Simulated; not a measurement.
# TlOs2: one candidate structure

Aim: relax TlOs2 from this start, random cell with space group P4/mbm (No. 127), and see where it ends.

Program: an electronic-structure code. Level of theory: DFT PBE, scalar-relativistic, plane waves, PAW. These are calculated values, not measurements.

### Step 1. Starting point

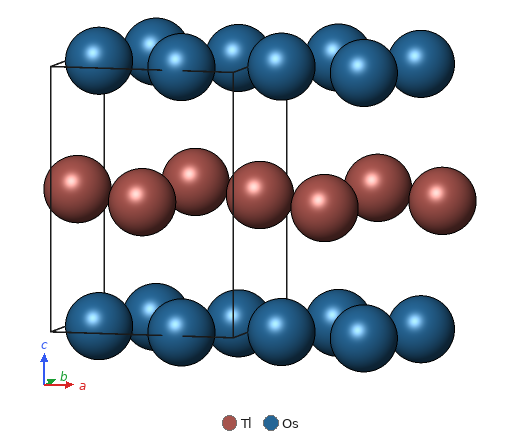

The starting structure, seen slightly off an axis (thallium brown, osmium blue). 2×1×1 cells are drawn. Atoms on the faces are drawn again on the opposite ones.

Structure file:

```cif
data_structure
_symmetry_space_group_name_H-M 'P4/mbm'
_symmetry_Int_Tables_number 127
_cell_length_a 4.3659
_cell_length_b 4.3659
_cell_length_c 6.1322
_cell_angle_alpha 90.000
_cell_angle_beta 90.000
_cell_angle_gamma 90.000
_cell_volume 116.89
loop_
_atom_site_label
_atom_site_type_symbol
_atom_site_symmetry_multiplicity
_atom_site_Wyckoff_symbol
_atom_site_fract_x
_atom_site_fract_y
_atom_site_fract_z
_atom_site_occupancy
Tl1 Tl 2 c 0.00000 0.50000 0.50000 1
Os1 Os 4 g 0.83333 0.66667 0.00000 1
```

### Step 2. Rough relaxation on the coarse mesh

input.yaml reads:

```yaml
crystal:
  lattice:
    - [4.3659456802, 0.0, 0.0]
    - [0.0, 4.3659456802, 0.0]
    - [0.0, 0.0, 6.1322295966]
  atoms:
    - { symbol: Tl, position: [0.0, 0.5, 0.5] }
    - { symbol: Tl, position: [0.5, 0.0, 0.5] }
    - { symbol: Os, position: [0.8333333333, 0.6666666667, 0.0] }
    - { symbol: Os, position: [0.3333333333, 0.8333333333, 0.0] }
    - { symbol: Os, position: [0.6666666667, 0.1666666667, 0.0] }
    - { symbol: Os, position: [0.1666666667, 0.3333333333, 0.0] }
basis:
  ecutwfc: 420
kpoints:
  mp_grid: { grid: [4, 4, 4] }
hamiltonian:
  xc: pbe
scf:
  occupations: { method: gaussian, width: 0.1 }
  lower_state_search: "off"
output:
  forces: true
  stress: true
  eigenvalues: true
relax:
  adjacent_minimum: "off"
  f_tol: 0.04
  max_steps: 70
  cell: { stress_tol: 0.4 }
```

The run is started by

```console
$ dft run input.yaml --threads 1 --pin off --max-ram 2560MiB --backend cpu --events-out ev --progress --plain --runs-dir out
```

Output:

```text
Warning: RAYON_NUM_THREADS=1 ignored (pool sized by the plan → 1); use --threads N
Engine: dft, aarch64-unknown-linux-gnu
Pseudopotentials: kind: paw
Pseudopotential: Tl, paw, valence charge 13, recommended cutoff 420 eV (normal), Tl.paw
Pseudopotential: Os, paw, valence charge 16, recommended cutoff 420 eV (normal), Os.paw
Functional definition: PBE
  parameter kappa = 0.804
  parameter beta = 0.06672455060314922
  exchange = pbe_x(kappa = kappa, mu = beta*pi^2/3)
  correlation = pbe_c(beta = beta)
Crystal: 6 atoms, lattice volume = 116.889 Å³
Basis set: ecut = 420 eV, 2301 PW (Γ), exchange–correlation on 60×60×90 points (8 copies of the dense FFT grid, shifted against one another)
Bands: 54, of which v1, the nominal top of the filled ones, is band 45 counted from 1 (44 counted from 0)
Symmetry: 16 space group operations
Space group: P4/mbm (ITA 127), of the structure as read, at distance tolerance 4.9e-5 Å
k-points: 18 of 64
Non-local potential: Tl, projectors of the file, l = 0: 2, l = 1: 2, l = 2: 2, l = 3: 1
Non-local potential: Os, projectors of the file, l = 0: 3, l = 1: 2, l = 2: 2, l = 3: 1
PAW form: soft (Blöchl's): semilocal exchange-correlation on the pseudo side does not see the compensation charge
PAW one-centre angular grid: Tl, 590 points (default); XC on 64 Gauss nodes
PAW one-centre angular grid: Os, 590 points (default); XC on 64 Gauss nodes
Initial density: superposition of atomic densities (neutral atoms: chi_scale 0, normalization atom), corrected by the library's trained network
Initial wavefunctions: pseudopotential atomic-orbital guess
Functional: x = pbe(κ = 0.804, μ = 0.2195149727645171), c = pbe(β = 0.06672455060314922)
SCF iter   1: F=—  HF=-68409.834364 eV  |F-HF|=—  |Δ(HF+E_count)|=         —  Δρ=1.71e-2  dr2=2.65e-1  ethr=1.77e-3  ⟨swp⟩=5.6  Hψ=3427  notcnv=0  defer=2
preconditioner: auto → Kerker (q_TF=auto, 2.612 Å⁻¹)  [metal: Δε(μ)=0.038 eV  Ē_g=9.163 eV  σ=0.100 eV  W_gap=0.21  n_scr=36 (ndim 8)  ℏωp=26.2 eV  f_vac=0.001  D(μ)=6.39/eV (n_scr^D=58)]
SCF iter   2: F=—  HF=-68409.773386 eV  |F-HF|=—  |Δ(HF+E_count)|=   6.10e-2  Δρ=8.70e-3  dr2=7.09e-2  ethr=2.95e-4  ⟨swp⟩=1.0  Hψ=1134  notcnv=0  defer=2
SCF iter   3: F=—  HF=-68409.757534 eV  |F-HF|=—  |Δ(HF+E_count)|=   1.59e-2  Δρ=1.70e-3  dr2=4.09e-3  ethr=7.87e-5  ⟨swp⟩=2.0  Hψ=1259  notcnv=0  defer=2
SCF iter   4: F=—  HF=-68409.757476 eV  |F-HF|=—  |Δ(HF+E_count)|=   5.84e-5  Δρ=4.19e-4  dr2=4.88e-4  ethr=4.54e-6  ⟨swp⟩=1.3  Hψ=944  notcnv=0  defer=2
SCF iter   5: F=—  HF=-68409.757465 eV  |F-HF|=—  |Δ(HF+E_count)|=   1.10e-5  Δρ=1.90e-4  dr2=5.33e-5  ethr=5.42e-7  ⟨swp⟩=2.0  Hψ=1147  notcnv=0  defer=2
SCF iter   6: F=—  HF=-68409.757408 eV  |F-HF|=—  |Δ(HF+E_count)|=   5.74e-5  Δρ=3.76e-5  dr2=2.36e-6  ethr=5.92e-8  ⟨swp⟩=2.7  Hψ=1434  notcnv=0  defer=2
SCF iter   7: F=—  HF=-68409.757408 eV  |F-HF|=—  |Δ(HF+E_count)|=   2.89e-7  Δρ=1.15e-5  dr2=1.55e-7  ethr=2.62e-9  ⟨swp⟩=2.0  Hψ=1427  notcnv=0  defer=2
SCF iter   8: F=-68409.757408 eV  HF=-68409.757408 eV  |F-HF|=4.80e-10  |Δ(HF+E_count)|=   1.48e-8  Δρ=2.41e-6  dr2=7.14e-9  ethr=1.11e-10  ⟨swp⟩=8.7  Hψ=3705  notcnv=0
SCF 1 converged in 8 iterations: F = -68409.757408 eV  dr2 = 7.14e-9
relax step   1: F+E_penalty+E_count = -68409.75740784 eV  Δ(F+E_penalty+E_count) = +0.000e0 eV  max|allowed force component| = 5.791e0 eV/Å  Δτ_max = 0.0000 Å  P = +71.643 GPa  Ω = 116.889 Å³  (8 SCF iters, dr2 threshold 1.00e-7 eV, accepted)
Crystal: 6 atoms, lattice volume = 128.709 Å³
Basis set: ecut = 420 eV, 2501 PW (Γ), exchange–correlation on 60×60×90 points (8 copies of the dense FFT grid, shifted against one another)
Initial density: handed on by an earlier stage of this run
Initial wavefunctions: those handed on with the density
iter 1 solved again at ethr=1.80e-4 eV; its pass at ethr=3.10e-3 eV (dr2=1.62e-1 eV) is discarded
SCF iter   1: F=—  HF=-68416.347676 eV  |F-HF|=—  |Δ(HF+E_count)|=         —  Δρ=1.39e-2  dr2=1.62e-1  ethr=1.80e-4  ⟨swp⟩=1.0  Hψ=4871  notcnv=0
preconditioner: auto → LDOS  [metal: Δε(μ)=0.122 eV  Ē_g=8.380 eV  σ=0.100 eV  W_gap=0.46  n_scr=36 (ndim 8)  ℏωp=24.9 eV  f_vac=0.011  D(μ)=7.06/eV (n_scr^D=66)  β→1.0]
SCF iter   2: F=—  HF=-68416.349519 eV  |F-HF|=—  |Δ(HF+E_count)|=   1.84e-3  Δρ=8.96e-3  dr2=9.67e-2  ethr=1.80e-4  ⟨swp⟩=2.0  Hψ=1856  notcnv=0
SCF iter   3: F=—  HF=-68416.321671 eV  |F-HF|=—  |Δ(HF+E_count)|=   2.78e-2  Δρ=1.87e-3  dr2=3.58e-3  ethr=1.07e-4  ⟨swp⟩=2.1  Hψ=1485  notcnv=0
SCF iter   4: F=—  HF=-68416.321018 eV  |F-HF|=—  |Δ(HF+E_count)|=   6.53e-4  Δρ=3.33e-4  dr2=1.17e-4  ethr=3.98e-6  ⟨swp⟩=2.7  Hψ=1702  notcnv=0
SCF iter   5: F=—  HF=-68416.320973 eV  |F-HF|=—  |Δ(HF+E_count)|=   4.50e-5  Δρ=1.35e-4  dr2=2.17e-5  ethr=1.30e-7  ⟨swp⟩=2.0  Hψ=1457  notcnv=0
SCF iter   6: F=—  HF=-68416.320973 eV  |F-HF|=—  |Δ(HF+E_count)|=   8.52e-7  Δρ=3.62e-5  dr2=1.59e-6  ethr=2.42e-8  ⟨swp⟩=2.1  Hψ=1597  notcnv=0
SCF iter   7: F=-68416.320973 eV  HF=-68416.320973 eV  |F-HF|=6.65e-9  |Δ(HF+E_count)|=   5.02e-7  Δρ=5.14e-6  dr2=2.01e-8  ethr=6.67e-10  ⟨swp⟩=7.8  Hψ=3662  notcnv=0
SCF 2 converged in 7 iterations: F = -68416.320973 eV  dr2 = 2.01e-8
relax step   2: F+E_penalty+E_count = -68416.32097303 eV  Δ(F+E_penalty+E_count) = -6.564e0 eV  max|allowed force component| = 7.598e-1 eV/Å  Δτ_max = 0.0797 Å  P = +29.087 GPa  Ω = 128.709 Å³  energy of the carried Pulay correction = -5.302e-3 eV  (7 SCF iters, dr2 threshold 6.00e-7 eV, accepted)
Crystal: 6 atoms, lattice volume = 134.839 Å³
Basis set: ecut = 420 eV, 2611 PW (Γ), exchange–correlation on 60×60×90 points (8 copies of the dense FFT grid, shifted against one another)
iter 1 solved again at ethr=6.74e-5 eV; its pass at ethr=3.10e-3 eV (dr2=6.06e-2 eV) is discarded
SCF iter   1: F=—  HF=-68418.327822 eV  |F-HF|=—  |Δ(HF+E_count)|=         —  Δρ=4.78e-3  dr2=6.12e-2  ethr=6.74e-5  ⟨swp⟩=1.6  Hψ=4718  notcnv=0
preconditioner: auto → LDOS  [metal: Δε(μ)=0.047 eV  Ē_g=7.915 eV  σ=0.100 eV  W_gap=0.26  n_scr=36 (ndim 8)  ℏωp=24.4 eV  f_vac=0.020  D(μ)=7.32/eV (n_scr^D=80)  β→1.0]
SCF iter   2: F=—  HF=-68418.319011 eV  |F-HF|=—  |Δ(HF+E_count)|=   8.81e-3  Δρ=1.39e-3  dr2=2.03e-3  ethr=6.74e-5  ⟨swp⟩=2.2  Hψ=1398  notcnv=0
SCF iter   3: F=—  HF=-68418.319464 eV  |F-HF|=—  |Δ(HF+E_count)|=   4.53e-4  Δρ=9.63e-4  dr2=1.26e-3  ethr=2.26e-6  ⟨swp⟩=2.0  Hψ=1726  notcnv=0
SCF iter   4: F=—  HF=-68418.319015 eV  |F-HF|=—  |Δ(HF+E_count)|=   4.48e-4  Δρ=1.71e-4  dr2=3.53e-5  ethr=1.40e-6  ⟨swp⟩=2.2  Hψ=1599  notcnv=0
SCF iter   5: F=—  HF=-68418.318765 eV  |F-HF|=—  |Δ(HF+E_count)|=   2.51e-4  Δρ=6.52e-5  dr2=4.47e-6  ethr=3.92e-8  ⟨swp⟩=2.1  Hψ=1594  notcnv=0
SCF iter   6: F=-68418.318764 eV  HF=-68418.318764 eV  |F-HF|=3.40e-8  |Δ(HF+E_count)|=   5.34e-7  Δρ=1.15e-5  dr2=1.33e-7  ethr=6.67e-10  ⟨swp⟩=5.7  Hψ=3725  notcnv=0
SCF 3 converged in 6 iterations: F = -68418.318764 eV  dr2 = 1.33e-7
relax step   3: F+E_penalty+E_count = -68418.31876419 eV  Δ(F+E_penalty+E_count) = -1.998e0 eV  max|allowed force component| = 1.736e-1 eV/Å  Δτ_max = 0.0047 Å  P = +9.485 GPa  Ω = 134.839 Å³  energy of the carried Pulay correction = -7.857e-3 eV  (6 SCF iters, dr2 threshold 6.00e-7 eV, accepted)
[... from here on, the SCF cycles and remarks between the steps are left out ...]
relax step   4: F+E_penalty+E_count = -68418.95742635 eV  Δ(F+E_penalty+E_count) = -6.387e-1 eV  max|allowed force component| = 1.457e-1 eV/Å  Δτ_max = 0.0014 Å  P = +2.605 GPa  Ω = 133.689 Å³  energy of the carried Pulay correction = -7.387e-3 eV  (6 SCF iters, dr2 threshold 6.00e-7 eV, accepted)
relax step   5: F+E_penalty+E_count = -68419.23135941 eV  Δ(F+E_penalty+E_count) = -2.739e-1 eV  max|allowed force component| = 1.404e-1 eV/Å  Δτ_max = 0.0060 Å  P = +1.076 GPa  Ω = 129.987 Å³  energy of the carried Pulay correction = -5.845e-3 eV  (6 SCF iters, dr2 threshold 6.00e-7 eV, accepted)
relax step   6: F+E_penalty+E_count = -68419.24013786 eV  Δ(F+E_penalty+E_count) = -8.778e-3 eV  max|allowed force component| = 7.885e-3 eV/Å  Δτ_max = 0.0156 Å  P = -2.079 GPa  Ω = 131.996 Å³  energy of the carried Pulay correction = -6.688e-3 eV  (5 SCF iters, dr2 threshold 6.00e-7 eV, accepted)
relax step   7: F+E_penalty+E_count = -68419.25339528 eV  Δ(F+E_penalty+E_count) = -1.326e-2 eV  max|allowed force component| = 1.824e-2 eV/Å  Δτ_max = 0.0058 Å  P = +0.309 GPa  Ω = 129.370 Å³  energy of the carried Pulay correction = -5.584e-3 eV  (5 SCF iters, dr2 threshold 6.00e-7 eV, accepted)
relax step   8: F+E_penalty+E_count = -68419.25405068 eV  Δ(F+E_penalty+E_count) = -6.554e-4 eV  max|allowed force component| = 3.165e-4 eV/Å  Δτ_max = 0.0001 Å  P = -0.022 GPa  Ω = 129.885 Å³  energy of the carried Pulay correction = -5.802e-3 eV  (4 SCF iters, dr2 threshold 6.00e-7 eV, accepted)
relax step   9: F+E_penalty+E_count = -68419.30096431 eV  Δ(F+E_penalty+E_count) = -4.691e-2 eV  max|allowed force component| = 1.695e-3 eV/Å  Δτ_max = 0.0000 Å  P = +0.711 GPa  Ω = 129.885 Å³  stress off target by 1.06e0 GPa  SCF on the basis re-selected at this cell (its energy is not comparable with the rows above)  (5 SCF iters)
relax step  10: F+E_penalty+E_count = -68419.30292177 eV  Δ(F+E_penalty+E_count) = -1.957e-3 eV  max|allowed force component| = 1.901e-2 eV/Å  Δτ_max = 0.0021 Å  P = +0.131 GPa  Ω = 130.227 Å³  energy of the carried Pulay correction = -1.370e-4 eV  (4 SCF iters, dr2 threshold 6.00e-7 eV, accepted)
iter 1 solved again at ethr=5.92e-8 eV; its pass at ethr=3.10e-3 eV (dr2=5.33e-5 eV) is discarded
SCF iter   1: F=—  HF=-68419.303019 eV  |F-HF|=—  |Δ(HF+E_count)|=         —  Δρ=6.04e-5  dr2=1.57e-7  ethr=5.92e-8  ⟨swp⟩=3.8  Hψ=5884  notcnv=0
preconditioner: auto → LDOS  [metal: Δε(μ)=0.029 eV  Ē_g=7.901 eV  σ=0.100 eV  W_gap=0.16  n_scr=32 (ndim 8)  ℏωp=24.8 eV  f_vac=0.028  D(μ)=6.68/eV (n_scr^D=64)  β→1.0]
SCF iter   2: F=—  HF=-68419.303069 eV  |F-HF|=—  |Δ(HF+E_count)|=   4.96e-5  Δρ=4.04e-6  dr2=1.36e-8  ethr=1.75e-10  ⟨swp⟩=2.0  Hψ=1722  notcnv=0
SCF iter   3: F=-68419.303069 eV  HF=-68419.303069 eV  |F-HF|=1.12e-9  |Δ(HF+E_count)|=   4.05e-9  Δρ=1.84e-6  dr2=3.30e-9  ethr=4.27e-12  ⟨swp⟩=5.8  Hψ=3582  notcnv=0
SCF 11 converged in 3 iterations: F = -68419.303069 eV  dr2 = 3.30e-9
relax step  11: F+E_penalty+E_count = -68419.30306896 eV  Δ(F+E_penalty+E_count) = -1.472e-4 eV  max|allowed force component| = 1.901e-2 eV/Å  Δτ_max = 0.0000 Å  P = +0.129 GPa  Ω = 130.227 Å³  stress off target by 1.89e-1 GPa  SCF on the basis re-selected at this cell (its energy is not comparable with the rows above)  (3 SCF iters)
basis re-selected at this cell: Δ(F+E_penalty+E_count) = -1.472e-4 eV, ΔP = -0.002 GPa vs the last step (what re-selecting the basis moved, of the pressure what is left beyond the Pulay correction that the steps carried, after the strain that the cell walked since its last selection, with what the two solves' SCF thresholds leave and, on support functions, any second-order correction that the steps lacked; it is no measure of the basis error at this ecutwfc). This SCF's stress stands 1.89e-1 GPa from its target on what of the cell is left free (relax.cell.stress_tol is 4.00e-1 GPa) and its largest allowed force component is 1.90e-2 eV/Å (relax.f_tol is 4.00e-2 eV/Å): within both
SCF converged after 3 iterations
Free energy (F): -68419.303069 eV
Harris-Foulkes:  -68419.303069 eV  (|F-HF|=1.12e-9)
Internal energy: -68419.269654 eV  (E = F + TS)
E sigma→0 (E₀):  -68419.286362 eV
Entropy (-TS):   -0.033415 eV (-5.569 meV/atom)
Fermi energy:    14.949424 eV
--- Per-component energies (eV) ---
  E_band       = -780.718160
  E_kinetic    = 2919.092299
  E_local      = -8118.271726  (includes V_loc(G=0)·N_el)
  E_nonlocal   = 629.872860
  E_hartree    = 3296.020746
  E_xc         = -1520.955847
  E_vxc        = -1410.981474  (∫ρ·V_xc dr)
  E_paw        = -56381.411352  (= ΣΔE_a)
  E_vpaw       = -1392.472867  (= ΣTr[D̂ρ^β])
  E_aug_tail   = -0.000169  (compensation charges beyond the density's cutoff)
  E_ewald      = -9243.616466
  E_smearing   = -0.033415  (= −TS)
  E_closure    = -0.000000  (closes the sum)
  Σ components = -68419.303069   (vs F -68419.303069, Δ=0.00e0)
--- Forces (eV/Å), atoms counted from 1 ---
  atom   1  Tl    -0.00000000     0.00000000     0.00000000
  atom   2  Tl     0.00000000     0.00000000     0.00000000
  atom   3  Os    -0.01900846     0.01900846     0.00000000
  atom   4  Os    -0.01900846    -0.01900846     0.00000000
  atom   5  Os     0.01900846     0.01900846     0.00000000
  atom   6  Os     0.01900846    -0.01900846     0.00000000
  max |Σ_I F_I| component: 4.16e-17 eV/Å
--- Stress (GPa, compression-positive) ---
        0.189179       0.000000       0.000000
        0.000000       0.189179       0.000000
        0.000000       0.000000       0.009881
  P = ⅓ Tr σ = 0.1294 GPa (1.294 kbar)
--- Band table (eV; the first three rows and the last of 18) ---
  k-point 0: bands = ["-70.9847", "-70.8788", "-70.8788", "-70.8668", "-31.1848", "-30.6329", "-30.6271", "-30.6271", "-30.4841", "-30.3848", "-30.3248", "-30.3248", "-30.3032", "-29.8412", "-29.8412", "-29.8389", "3.2330", "3.2734", "3.4215", "3.4942", "3.4942", "3.5441", "3.6321", "3.6321", "3.7439", "3.8874", "5.4915", "8.5018", "9.7516", "10.0551", "10.0551", "10.0766", "10.5469", "11.6672", "12.4210", "12.4210", "12.4288", "12.4746", "12.4746", "12.7693", "12.9915", "14.3540", "14.3923", "14.3923", "14.3930", "15.1146", "16.0421", "16.1391", "16.3191", "16.3191", "17.9119", "17.9119", "18.8869", "19.7178"]
  k-point 1: bands = ["-70.9847", "-70.8788", "-70.8788", "-70.8668", "-31.1847", "-30.6329", "-30.6271", "-30.6271", "-30.4846", "-30.3847", "-30.3247", "-30.3247", "-30.3035", "-29.8412", "-29.8412", "-29.8389", "3.2457", "3.3221", "3.4155", "3.4514", "3.4514", "3.5040", "3.6360", "3.6360", "3.7434", "3.8897", "5.8546", "8.0804", "9.1554", "10.1409", "10.1409", "10.5196", "11.3642", "11.6530", "11.6689", "12.1196", "12.1196", "12.4265", "12.9834", "13.1195", "13.1195", "14.1887", "14.4383", "14.4383", "14.4416", "14.9921", "16.1476", "16.2818", "16.2818", "16.6102", "17.0531", "17.0531", "18.3463", "20.0199"]
  k-point 2: bands = ["-70.9847", "-70.8788", "-70.8788", "-70.8668", "-31.1845", "-30.6329", "-30.6271", "-30.6271", "-30.4851", "-30.3846", "-30.3245", "-30.3245", "-30.3039", "-29.8412", "-29.8412", "-29.8389", "3.2555", "3.3658", "3.4074", "3.4074", "3.4095", "3.4678", "3.6426", "3.6426", "3.7428", "3.8919", "6.7914", "7.0227", "8.9450", "10.2275", "10.2275", "10.4776", "11.0134", "11.6705", "11.9100", "11.9100", "12.4242", "12.9671", "13.2346", "13.7436", "14.1772", "14.1772", "14.2320", "14.4902", "14.5783", "14.5783", "15.3628", "15.3817", "15.3817", "16.1562", "16.3123", "16.3123", "20.6861", "20.6903"]
  k-point 17: bands = ["-70.9256", "-70.9256", "-70.8791", "-70.8791", "-30.7906", "-30.7906", "-30.5134", "-30.5134", "-30.3937", "-30.3937", "-30.3261", "-30.3261", "-30.2271", "-30.2271", "-29.9809", "-29.9809", "3.3315", "3.3315", "3.3779", "3.3779", "3.6093", "3.6093", "3.6269", "3.6269", "3.6554", "3.6554", "8.4149", "8.4149", "9.3104", "9.3104", "9.8528", "9.8528", "11.0365", "11.0365", "12.0977", "12.0977", "12.4973", "12.4973", "13.4242", "13.4242", "14.0759", "14.0759", "14.1727", "14.1727", "14.4334", "14.4334", "14.8201", "14.8201", "14.9737", "14.9737", "15.7056", "15.7056", "19.1481", "19.1481"]
--- Relaxed structure (9 steps of the walk, 9 accepted, 2 SCFs on fresh bases) ---
  F+E_penalty+E_count = -68419.30306896 eV   max|allowed force component| = 1.901e-2 eV/Å   (the final SCF, on the basis selected at the relaxed cell)
  cell:  # Å, volume = 130.2273 Å³
    - [4.975469456892226, 4.35306848626481e-34, 0.0]
    - [4.35306848626481e-34, 4.975469456892226, 0.0]
    - [0.0, 0.0, 5.2605837205109784]
  atoms:
    - { symbol: Tl, position: [1.2416578811348616e-19, 0.49999999999999994, 0.49999999999999994] }
    - { symbol: Tl, position: [0.49999999999999994, -4.842465736426381e-19, 0.49999999999999994] }
    - { symbol: Os, position: [0.8223538946008068, 0.6776461053991931, 0.0] }
    - { symbol: Os, position: [0.32235389460080666, 0.8223538946008068, 0.0] }
    - { symbol: Os, position: [0.6776461053991931, 0.17764610539919323, 0.0] }
    - { symbol: Os, position: [0.17764610539919323, 0.32235389460080666, 0.0] }
```

It took 75 s on 1 thread of Arm Neoverse V2, shared host; peak memory 0.42 GiB.

Step by step:

| step | energy from step 1 (eV/cell) | largest force component (eV/Å) | pressure (GPa) | volume (Å³) |
| --- | --- | --- | --- | --- |
| 1 | 0.0000 | 5.7909 | 71.64 | 116.89 |
| 2 | -6.5636 | 0.7598 | 29.09 | 128.71 |
| 3 | -8.5614 | 0.1736 | 9.49 | 134.84 |
| 4 | -9.2000 | 0.1457 | 2.61 | 133.69 |
| 5 | -9.4740 | 0.1404 | 1.08 | 129.99 |
| 6 | -9.4827 | 0.0079 | -2.08 | 132.00 |
| 7 | -9.4960 | 0.0182 | 0.31 | 129.37 |
| 8 | -9.4966 | 0.0003 | -0.02 | 129.88 |
| 9 | -9.5436 | 0.0017 | 0.71 | 129.88 |
| 10 | -9.5455 | 0.0190 | 0.13 | 130.23 |
| 11 | -9.5457 | 0.0190 | 0.13 | 130.23 |

Step 1 is the start. Steps 9, 11 each repeat the geometry before them on a plane-wave basis chosen anew, so the energy can jump there without any move.

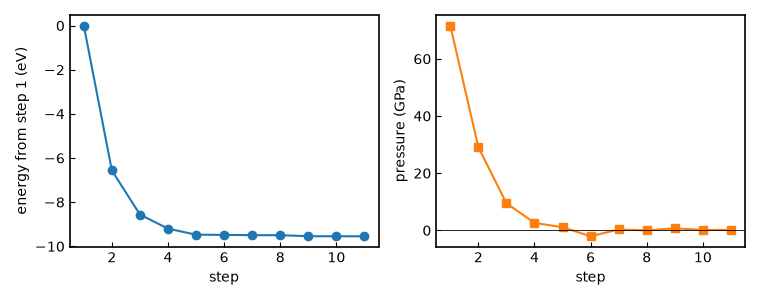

Energy and pressure along the relaxation.

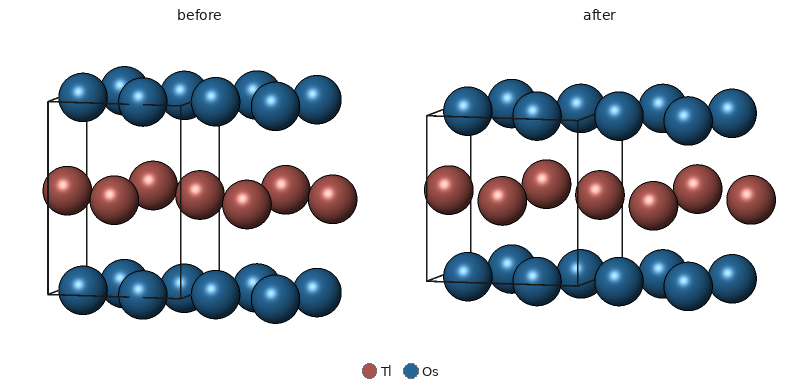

Before and after, at one scale.

|  | before | after | change |
| --- | --- | --- | --- |
| a (Å) | 4.366 | 4.975 | +14.0 % |
| b (Å) | 4.366 | 4.975 | +14.0 % |
| c (Å) | 6.132 | 5.261 | -14.2 % |
| volume (Å³/atom) | 19.48 | 21.70 | +11.4 % |
| shortest distance (Å) | 2.058 | 2.500 | +21.5 % |
| space group (0.01 Å) | P4/mbm | P4/mbm | same |

Forces and stress were held to the start's 16 operations: a distortion of lower symmetry was not tested.

[end of part 1 of 2]
